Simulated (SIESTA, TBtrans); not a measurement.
# Transport through 13 atomic layers of ZnSe(001), Se-terminated, between Pd(100) leads (relaxed at zero bias, lead layers held), part 3 of 3

A study of how the conductance of 13 atomic layers of ZnSe(001), Se-terminated, between Pd(100) leads (relaxed at zero bias, lead layers held) changes with the level of theory. The current runs along the third cell vector; the first and last atoms are layers of the leads.

SIESTA 5.4.2 and TBtrans 5.4.2; PBE, numerical atomic orbitals (DZP), PseudoDojo norm-conserving files converted to PSML; other levels are named step by step (the session's first sound run).

So far, conductance (G₀): step 5 (transmission at zero bias, case PBE, DZP, periodic) 0.00216. Also open channels of the lead: step 5 3.16.

In doubt: a PseudoDojo file used here is known to give poor structures and forces (step 7), which bears on pressures, cells, forces and phonons.

## 7. Transmission at zero bias, case basis SZP

This step: PBE, numerical atomic orbitals (SZP), PseudoDojo norm-conserving files converted to PSML; Hamiltonian of the periodic cell between leads' self-energies (TBtrans 5.4.2).

Contents of TBT.fdf:

```
TS.Voltage 0 eV
TBT.HS DEV.TSHS
%block TBT.k
  14 0 0 0.0
  0 14 0 0.0
  0 0 1 0.0
%endblock TBT.k
%block TBT.Contour.line
  from -1.02 eV to 1.02 eV
  delta 0.04 eV
  method mid-rule
%endblock TBT.Contour.line
TBT.T.Bulk true
TBT.DOS.Gf true
TBT.T.Eig 0
TBT.Elecs.Eta 0.0001 eV
%include DEV.fdf
```

The run is started by

```bash
$ OMP_NUM_THREADS=1 mpirun -n 4 tbtrans TBT.fdf > szp.tbt0.out
```

What it wrote:

```text
[set-up: chosen lines alone; mixer, timer, moment and ruler lines and repeats of a warning are left out throughout]
                           *  WELCOME TO TBtrans  *
reinit: Reading from file TBT.fdf
reinit: System Label: DEV
tbt: Number of transport k-points = 100
tbt: Electronic temperature (reference)             =  300.0000 K
tbt: No applied bias
tbt:           >> Electrodes <<
tbt: >> Left
tbt:   Chemical shift                               =    0.000000 eV
tbt:   Electronic temperature                       =  300.000000 K
[...]
tbt:   Electronic temperature                       =  300.000000 K
tbt:   Electrode self-energy imaginary Eta          =  0.1000E-03 eV
ts:              >> TBtrans contour <<
 Left principal cell is perfect!
 Right principal cell is perfect!
Region (23): [A]-device
  [ 9 -- 31 ]
  [ 1 -- 8 ]
  [ 9 -- 14 ]
  [ 32 -- 39 ]
  [ 25 -- 31 ]
Region (5): [TRI] device region
tbt: [memory] sum of electrode and sparse: 9.151 MB
tbt: Estimated file size of DEV.TBT.nc: 10.068 MB
[...]
Currents (ensure entire Fermi function window):
Left -> Right, V [V] / I [A]:  0.00000     V /  0.00000     A
Left -> Right, V [V] / P [W]:  0.00000     V /  0.00000     W
```

Wall time 2.7 min (4 MPI ranks of Arm Neoverse V1, shared host); peak memory 0.21 GiB.

Numbers from this step:

* transmission at the Fermi level: 1.16e-4
* open channels of the lead: 3.078
* conductance: 1.35e-4 G₀
* conductance per area: 6.76e10 S/m²

One spin. The transmission by energy, zero at the Fermi level:

```tsv
energy (eV)	transmission
-1.000	3.3e-4
-0.840	2.1e-4
-0.680	1.6e-4
-0.520	1.5e-4
-0.400	1.4e-4
-0.240	1.6e-4
-0.080	1.4e-4
-0.040	1.8e-4
0.000	1.2e-4
0.080	1.0e-4
0.120	3.9e-4
0.240	8.1e-5
0.400	7.4e-5
0.440	1.4e-4
0.520	7.7e-5
0.680	8.9e-5
0.840	1.2e-4
1.000	1.6e-4
```

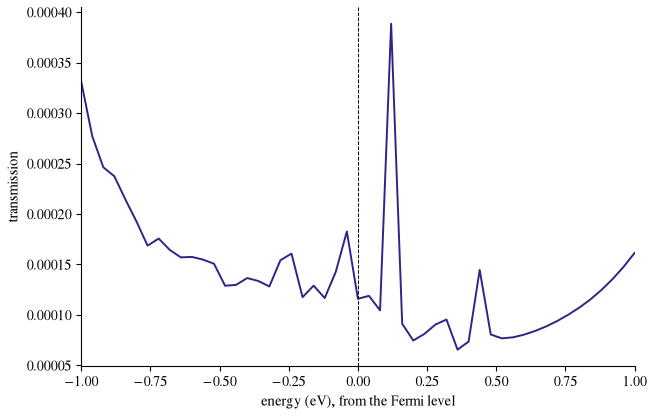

Transmission against energy.

The conductance is 1.4e-4 G0, 0.063 times that of the case PBE, DZP, periodic. That is a thermal mean; T at the Fermi level itself gives 1.2e-4 G0, and T(E) is not smooth near it. Per area that is a resistance of 14.8 Ω µm².

## 8. The ladder of levels

This step: transmission of one junction over levels of basis, functional and code, with cost (SIESTA post-processed).

The levels are set side by side. They share one geometry, unless a row names other leads, so they differ by the settings that each row names.

Times from shared hosts. Ladder, by row:

```tsv
level	program	T at E_F, sum over listed spins	conductance (G0)	r.m.s. of T(E) from the first row	core-minutes, all zero-bias steps
PBE, DZP, periodic	TBtrans	0.002	0.002162	0	147.5
basis SZP	TBtrans	1.16e-4	1.35e-4	0.006965	62.15
```

1e-10 stands for smaller values and for energies where a level's lead has no channel. The transmission by energy, zero at the Fermi level:

```tsv
energy (eV)	PBE, DZP, periodic	basis SZP
-1.000	9.3e-4	3.3e-4
-0.880	8.2e-4	2.4e-4
-0.760	7.7e-4	1.7e-4
-0.640	7.9e-4	1.6e-4
-0.520	8.1e-4	1.5e-4
-0.400	9.5e-4	1.4e-4
-0.280	0.00118	1.5e-4
-0.160	0.00148	1.3e-4
-0.040	0.00194	1.8e-4
0.000	0.00200	1.2e-4
0.040	0.00198	1.2e-4
0.080	0.00483	1.0e-4
0.160	0.00225	9.1e-5
0.280	0.00102	9.0e-5
0.400	0.00187	7.4e-5
0.520	0.00347	7.7e-5
0.640	0.00628	8.4e-5
0.760	0.00922	1.0e-4
0.880	0.0157	1.2e-4
1.000	0.0257	1.6e-4
```

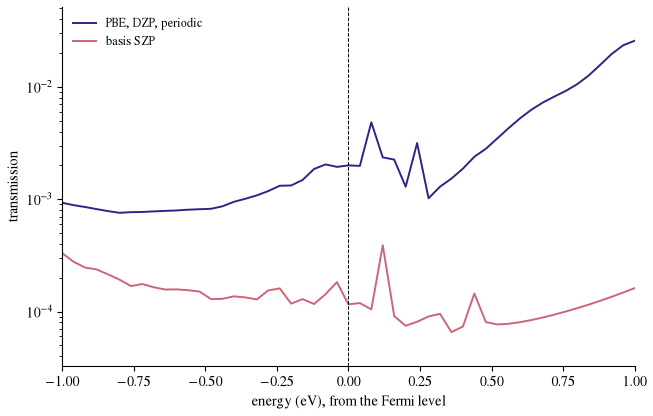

Transmission, plotted against energy.

## 9. Results

```yaml
conductance_pbe_dzp_periodic: 0.00216 G₀
conductance_basis_szp: 1.4e-4 G₀
largest_force_component_left_on_a_free_atom_in_the_relaxation_shown_at_its_settings: 0.0756 eV/Å
```

The conductance is 0.00216 G0 by PBE, DZP, periodic and spans 1.4e-4 (basis SZP) to 0.00216 G0 (PBE, DZP, periodic) over the 2 levels of the ladder counted here; side tests aren't counted. So the choice decides the result. In the case PBE, DZP, periodic the junction passes 0.068 % of what the lead's channels allow, which is tunnelling. Among rungs that give a conductance the cost spans 62 to 148 core-minutes on shared hosts, where costs within about 30 % count as alike and the number of cycles enters too; no other level comes within 10 % of the conductance by PBE, DZP, periodic. In the case PBE, DZP, periodic T(E) doesn't run one way near the Fermi level; it lies from 0.0019 to 0.0048 within 0.08 eV. The transverse mesh and the energy step were not refined, so the conductance is not shown to be converged. The barrier is strained to the lead's lattice, with one termination and registry; semilocal functionals give it too small a gap. Of the session's 8 records, 1 is not shown: repeated electrode runs and relaxations, cycles of the same form as earlier ones, some side tests of settings, or summaries that rest on unsound runs.

[Logs are printed without paths, hosts, clocks, repeated set-up lines and the standing remarks that a program may print on its own settings, such as how far it seeks lower states.]

[Hosts, paths, dates, database ids (printed as entryN), source tags and the programs' standing remarks are cut or masked in the printed files.]

[The hand estimate by Mott's formula is printed only where it lies within 25 % of the full integral.]
